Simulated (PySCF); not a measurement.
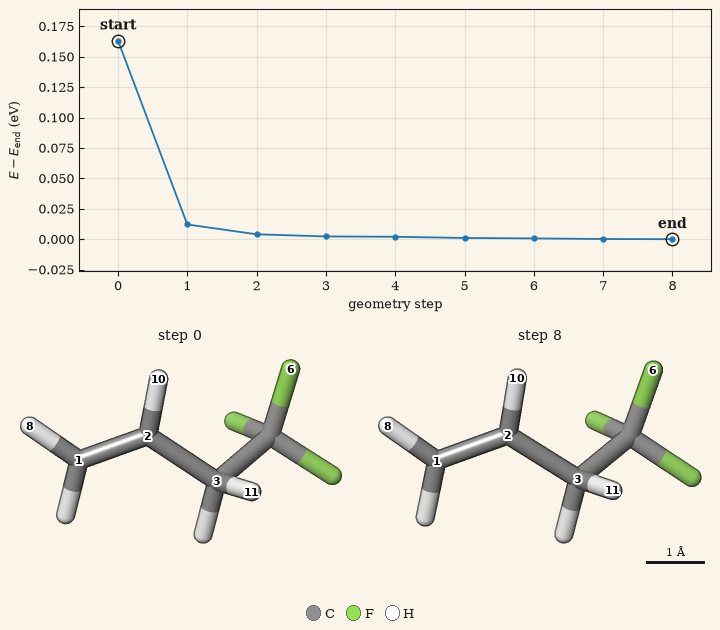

First and last geometry of a relaxation of C₄H₅F₃, with the history of the run. A stick model, seen at a tilt.

The start comes from GFN2-xTB. Its atoms were then displaced at random by about 0.01 Å.

Method: PBE0-D3(BJ)/def2-SVP geometry optimisation, gas phase (PySCF). 

Question: What do the curves and the structures tell?

Answer: It converged. An H atom moves most after the best rigid fit: 0.061 Å. Largest moves by element: H 0.061 Å, F 0.057 Å, C 0.053 Å. Near-neighbour distances that change, for instance: C–C 1.565 → 1.509 Å, C–C 1.286 → 1.332 Å, C–H 1.070 → 1.100 Å, C–F 1.325 → 1.336 Å. Among the angles between lasting bonds that change: H–C–H 113.7° → 117.2°, H–C–H 110.4° → 107.7°, C–C–H 123.8° → 121.6°. The energy falls by 0.163 eV in 8 geometry steps. Cost: 85 s on 1 thread of Arm Neoverse N1 (shared host).
